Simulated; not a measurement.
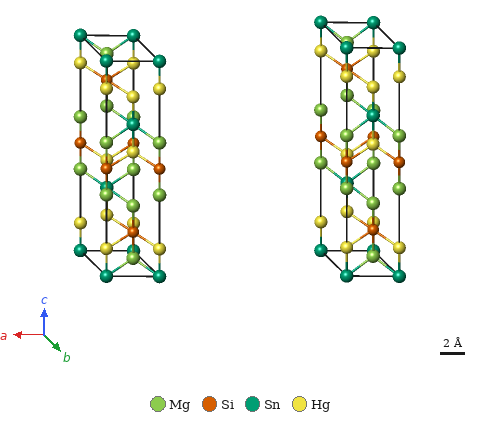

Two geometries of crystalline Mg$_{2}$SiSnHg$_{2}$ (a generated structure, set up in R-3m), drawn at one scale. One is the start of a relaxation, the other its converged end. Style: ball-and-stick. Shown: the conventional cell (3 times the calculation's cell), from a free direction. Lengths and directions refer to the drawn axes.

The calculation used DFT PBEsol, scalar-relativistic, plane waves, PAW. Settings: plane-wave cutoff 420 eV; k-point mesh 12 × 12 × 12; occupations gaussian; smearing width 0.1 eV; no spin polarisation; cell and atoms relaxed; force threshold 0.005 eV/Å; at most 80 steps.

Which of the two is the end point?

Answer. The right one is the relaxed one. Over 6 accepted moves (7 points after the start) the energy falls by 16.6 meV per atom. Largest force component: 0.25 eV/Å at the start, 0.00044 eV/Å at the end. Pressure: 2.68 GPa at the start and 0.00 GPa at the end. At 1 point the geometry stayed and the basis and grid were re-selected for the new cell (energy shift of 0.2 meV per atom at most each time). The largest moves relative to the cell, 0.13 Å, are those of Mg atoms. Largest moves by element: Mg 0.13 Å, Hg 0.07 Å. Sn and Si stay in place. The drawn cell changes as follows: a = b 4.584 → 4.543 Å (−0.9 %), c 22.336 → 23.685 Å (+6.0 %); the volume changes by +4.2 %. Among the contacts that change: Hg–Sn 2.862 → 2.968 Å, Mg–Sn 2.832 → 2.886 Å, Mg–Si 2.715 → 2.744 Å, Hg–Si 2.783 → 2.800 Å. Among the angles between lasting bonds that change: Sn–Mg–Sn 108.1° → 103.8°, Si–Mg–Sn 110.8° → 114.6°, Si–Hg–Sn 108.0° → 110.5°. The space group stays R-3m (No. 166). The run took 2.2 min on 2 threads of Intel(R) Xeon(R) 6975P-C (Granite Rapids) (shared host), peak memory 1.1 GiB.
